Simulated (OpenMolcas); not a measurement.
**Geometry relaxation, with input and output: BH$_{2}$ (part 1 of 4)**

- system: BH$_{2}$, multiplicity 2, SMILES [BH2]
- method: CASSCF/ANO-R1, sfX2C (OpenMolcas 26.06)

The geometry comes from this level: PBE0-D4/def2-TZVP.

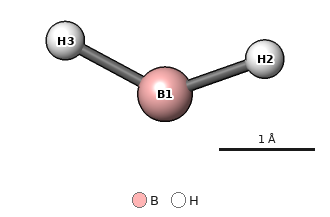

**Figure 1.** The structure as given in the input (ball-and-stick view, seen at a tilt; atoms are numbered from 1 in the order of the input).

### Input
```
* BH2 CASSCF
&GATEWAY
BasisSet
B.ANO-R1....
B1 0.265070 -0.167660 0.129730 angstrom
End of Basis
BasisSet
H.ANO-R1....
H2 0.292070 1.014920 0.270850 angstrom
H3 -0.557150 -0.847260 -0.400590 angstrom
End of Basis
RICD
Finite
RX2C
>>> COPY $CurrDir/step2.RasOrb $Project.RasOrb
>>> EXPORT MOLCAS_MAXITER=40
>>> Do While
&SEWARD
&RASSCF
FileOrb = $Project.RasOrb
Spin = 2
Nactel = 1 0 0
Inactive = 3
Ras2 = 2
OrbListing = Nothing
&SLAPAF
>>> EndDo
```

Machine: 1 thread of Intel Xeon (Granite Rapids), 64 GiB of memory available, shared host.

Launch command:
```bash
export MOLCAS_MEM=1860
pymolcas step3.inp > step3.log
```

### Output
```
--- Start Module: gateway ---

                                              &GATEWAY

                       available to each process: 1.9 GB of memory, 1 thread

++    Symmetry information:
      ---------------------

                    Character Table for C1

                             E
                    a        1  x, y, xy, Rz, z, xz, Ry, yz, Rx, I
--

++    Basis set information:
      ----------------------

      Basis set label: B.ANO-R...3S2P1D.

      Electronic valence basis set:
      ------------------
      Associated Effective Charge   5.000000 au
      Associated Actual Charge      5.000000 au
      Nuclear Model: Finite nucleus - Gaussian distribution
        Gaussian exponent, Xi/bohr**(-2):  7.11787E+08

      Shell  nPrim  nBasis  Cartesian Spherical Contaminant
         s      12       3        X
         p       7       2        X
         d       3       1                 X

      Basis set label: H.ANO-R...2S1P.

      Electronic valence basis set:
      ------------------
      Associated Effective Charge   1.000000 au
      Associated Actual Charge      1.000000 au
      Nuclear Model: Finite nucleus - Gaussian distribution
        Gaussian exponent, Xi/bohr**(-2):  2.12482E+09

      Shell  nPrim  nBasis  Cartesian Spherical Contaminant
         s       7       2        X
         p       4       1        X
--

++    Molecular structure info:
      -------------------------

                    ************************************************
                    **** Cartesian Coordinates / bohr, angstrom ****
                    ************************************************

     Center  Label                x              y              z                     x              y              z
        1      B1               0.500910      -0.316831       0.245154              0.265070      -0.167660       0.129730
        2      H2               0.551932       1.917921       0.511832              0.292070       1.014920       0.270850
        3      H3              -1.052861      -1.601089      -0.757005             -0.557150      -0.847260      -0.400590

                    ***************************************
                    *    InterNuclear Distances / bohr    *
                    ***************************************

               1 B1            2 H2            3 H3
    1 B1       0.000000
    2 H2       2.251186        0.000000
    3 H3       2.251188        4.070472        0.000000

                    *******************************************
                    *    InterNuclear Distances / angstrom    *
                    *******************************************

               1 B1            2 H2            3 H3
    1 B1       0.000000
    2 H2       1.191276        0.000000
    3 H3       1.191277        2.154001        0.000000

                    **************************************
                    *    Valence Bond Angles / degree    *
                    **************************************
                          Atom centers                 Phi
                      2 H2       1 B1       3 H3       129.40
--

            Nuclear Potential Energy              4.68777321 au

--- Stop Module: gateway /rc=_RC_ALL_IS_WELL_ ---

>>> COPY step2.RasOrb step3.RasOrb

>>> EXPORT MOLCAS_MAXITER = 40

--- Start Module: seward ---

                                              &SEWARD

                       available to each process: 1.9 GB of memory, 1 thread

               SEWARD will generate:
                  Multipole Moment integrals up to order  2
                  Kinetic Energy integrals
                  Nuclear Attraction integrals (finite nuclei - Gaussian type)
                  One-Electron Hamiltonian integrals
                  Velocity integrals
                  Relativistic X2C integrals
                  Orbital angular momentum around (  0.3846  -0.2433   0.1882 )
                  Velocity quadrupole around (  0.3846  -0.2433   0.1882 )
                  Atomic mean-field integrals
                  RI decomposed two-electron repulsion integrals stored Cholesky style
                   - acCD auxiliary basis
                   - CD Threshold:   1.00E-04

                   Integrals are discarded if absolute value <: 1.00E-14
                   Integral cutoff threshold is set to       <: 1.00E-16

            Nuclear Potential Energy              4.68777321 au

      Basis set specifications :
      Symmetry species         a
      Basis functions           24

--- Stop Module: seward /rc=_RC_ALL_IS_WELL_ ---

--- Start Module: rasscf ---

                                              &RASSCF

                       available to each process: 1.9 GB of memory, 1 thread

      Header of the ONEINT file:
      --------------------------

      OrdInt status: non-squared

      Cartesian coordinates in angstrom:
      -----------------------------------------------------
      No.  Label        X            Y            Z
      -----------------------------------------------------
       1   B1         0.26507000  -0.16766000   0.12973000
       2   H2         0.29207000   1.01492000   0.27085000
       3   H3        -0.55715000  -0.84726000  -0.40059000
      -----------------------------------------------------
      Nuclear repulsion energy =    4.68777321

++    Wave function specifications:
      -----------------------------

      Number of closed shell electrons           6
      Number of electrons in active shells       1
      Max number of holes in RAS1 space          0
      Max nr of electrons in RAS3 space          0
      Number of inactive orbitals                3
      Number of active orbitals                  2
      Number of secondary orbitals              19
      Spin quantum number                      0.5
      State symmetry                             1
--

++    Orbital specifications:
      -----------------------

      Symmetry species                           1
                                                 a
      Frozen orbitals                            0
      Inactive orbitals                          3
      Active orbitals                            2
      RAS1 orbitals                              0
      RAS2 orbitals                              2
      RAS3 orbitals                              0
      Secondary orbitals                        19
      Deleted orbitals                           0
      Number of basis functions                 24
--

++    CI expansion specifications:
      ----------------------------

      Number of CSFs                             2
      Number of determinants                     2
      Number of root(s) required                 1
      Root chosen for geometry opt.              1
      CI root used                               1

      highest root included in the CI            1
      max. size of the explicit Hamiltonian      2
--

++    Optimization specifications:
      ----------------------------

      RASSCF algorithm: LK RI/DF
      Maximum number of macro iterations       200
      Maximum number of SX iterations          100
      Threshold for RASSCF energy            1.000E-08
      Threshold for max MO rotation          1.000E-01
      Threshold for max BLB element          1.000E-04
      Level shift parameter                  5.000E-01
      Make Quasi-Newton update
--

      The MO-coefficients are taken from the file:
      step3.RasOrb
      Title: RASSCF average (pseudo-natural) orbitals

      Total molecular charge    0.00

      ************************************************************************************************************************
      *                                            Wave function control section                                             *
      ************************************************************************************************************************

                                         RASSCF iterations: Energy and convergence statistics
                                         ----------------------------------------------------

          iter iter root      energy       change     param      element    value   shift minimum  type update hh:mm:ss
 Nr of preliminary CI iterations:   1
 ###############################################################################
 ###    WARNING: Problems in orbital optimization.                           ###
 ###############################################################################
  Warning: In symmetry  1, orbital p=   5 has diagonal density matrix element D(p,p) close to zero. D(p,p)=  4.422628E-22
        1   1    3    1   -25.76352607    0.00E+00   3.40E-06    2   6 1  4.86E-06   0.50   0.00    SX    NO    0:00:00
 ###############################################################################
 ###    WARNING: Problems in orbital optimization.                           ###
 ###############################################################################
  Warning: In symmetry  1, orbital p=   5 has diagonal density matrix element D(p,p) close to zero. D(p,p)=  6.234018E-19
        2   1    3    1   -25.76352607   -5.01E-11   2.08E-06    2   6 1  2.24E-06   0.50   0.00    SX    NO    0:00:00
 ###############################################################################
 ###    WARNING: Problems in orbital optimization.                           ###
 ###############################################################################
  Warning: In symmetry  1, orbital p=   5 has diagonal density matrix element D(p,p) close to zero. D(p,p)=  6.258710E-19
        3   1    2    1   -25.76352607   -3.05E-11   1.31E-06    2   4 1 -1.27E-06   0.50   0.00    SX    NO    0:00:00
 ###############################################################################
 ###    WARNING: Problems in orbital optimization.                           ###
 ###############################################################################
  Warning: In symmetry  1, orbital p=   5 has diagonal density matrix element D(p,p) close to zero. D(p,p)=  3.987194E-19
        4   1    2    1   -25.76352607   -1.08E-11   8.14E-07    2   4 1 -7.95E-07   0.50   0.00    SX    NO    0:00:00
      Convergence after  4 iterations
        5   1    2    1   -25.76352607   -2.39E-12   8.14E-07    2   4 1 -4.98E-07   0.50   0.00    SX    NO    0:00:00

      ************************************************************************************************************************
                                                      Wave function printout:
                       occupation of active orbitals, and spin coupling of open shells (u,d: Spin up or down)
      ************************************************************************************************************************

      Note: transformation to natural orbitals
      has been made, which may change the order of the CSFs.

      printout of CI-coefficients larger than  0.05 for root  1
      energy=     -25.763526
      conf/sym  11     Coeff  Weight
             1  u0   1.00000 1.00000

      Natural orbitals and occupation numbers for root  1
      sym 1:   1.000000   0.000000

      ************************************************************************************************************************
      *                                                    Final results                                                     *
      ************************************************************************************************************************

++    Final optimization conditions:
      ------------------------------

      Average CI energy                             -25.76352607
      RASSCF energy for state  1                    -25.76352607
      Super-CI energy                                -0.00000000
      RASSCF energy change                           -0.00000000
      Max change in MO coefficients              -1.545E-06
      Max non-diagonal density matrix element     8.138E-07
      Maximum BLB matrix element                 -4.983E-07
      (orbital pair   2,   4 in symmetry   1)
      Norm of electronic gradient            8.596E-07
--

      Final state energy(ies):
      ------------------------

::    RASSCF root number  1 Total energy:    -25.76352607
      Von Neumann Entropy (Root   1) =  0.50000

      Mulliken population analysis for root number:  1
      -----------------------------------------------

++    Molecular charges:
      ------------------

      Mulliken charges per centre
      ---------------------------

                B1      H2      H3
      Total    5.1886  0.9057  0.9057

      N-E     -0.1886  0.0943  0.0943

      Total electronic charge=    7.000000

      Total            charge=   -0.000000
--

      Expectation values of various properties for root number:  1
      -----------------------------------------------------------

++    Molecular properties:
      ---------------------

      Charge (e):
                      =   -0.0000
      Dipole Moment (debye):
      Origin of the operator (angstrom)=    0.2035   -0.1287    0.0996
                   X= -3.2569E-01               Y=  2.0599E-01               Z= -1.5940E-01           Total=  4.1703E-01
      Quadrupole Moment (debye*angstrom):
      Origin of the operator (angstrom)=    0.2035   -0.1287    0.0996
                  XX= -8.5526E+00              XY=  5.0522E-01              XZ= -1.0295E+00              YY= -8.5172E+00
                  YZ=  7.7695E-02              ZZ= -7.1722E+00
      In traceless form (debye*angstrom)
                  XX= -7.0797E-01              XY=  7.5782E-01              XZ= -1.5442E+00              YY= -6.5477E-01
                  YZ=  1.1654E-01              ZZ=  1.3627E+00
--

      Mulliken spin population analysis for root number:  1
      ---------------------------------------------------

++    Molecular charges:
      ------------------

      Mulliken spin population per centre
      ---------------------------

                B1      H2      H3
      Total    0.9692  0.0154  0.0154

      Total electronic spin=    1.000000
--

      LoProp population analysis for root number:  1
      -----------------------------------------------

++    LoProp analysis:
      ----------------

++    Static properties:
      ------------------

      LoProp Charges per center

                   B1       H2       H3
      Nuclear      5.0000   1.0000   1.0000
      Electronic  -5.2646  -0.8677  -0.8677

      Total       -0.2646   0.1323   0.1323
--

      Natural Bond Order analysis for root number:  1

++    Natural Bond Order analysis
      ---------------------------
      Based on LoProp computed density
      -------------------------------------------------------------------------------------
      Atom A       Atom B       Bond Order
        B1           H3             0.780
      -------------------------------------------------------------------------------------
      NBO located      1.559 electrons involved in    1 bonds.
      NBO located      0.992 non-bonded electrons on atom B1
      The remaining    1.776 electrons are to be considered as diffuse
--

--

      Average orbitals are written to the RASORB file
      Natural orbitals for root   1 are written to the RASORB.1 file
      Spin density orbitals for root   1 are written to the SPDORB.1 file

--- Stop Module: rasscf /rc=_RC_ALL_IS_WELL_ ---

--- Start Module: slapaf ---

                                              &SLAPAF

                       available to each process: 1.9 GB of memory, 1 thread

--- Stop Module: slapaf /rc=_RC_INVOKED_OTHER_MODULE_ ---

--- Start Module: alaska ---

                                              &ALASKA

                       available to each process: 1.9 GB of memory, 1 thread

                     Threshold for contributions to the gradient: 1.000E-07

                    ********************************************
                    * Symmetry Adapted Cartesian Displacements *
                    ********************************************

           Irreducible representation : a
           Basis function(s) of irrep: x, y, xy, Rz, z, xz, Ry, yz, Rx, I
```

Cost: the OpenMolcas run behind this (3 atoms in its input) took 5.4 s of wall time on one thread of Intel Xeon 6975P-C (Granite Rapids). The machine was shared with other jobs, which can slow a run.
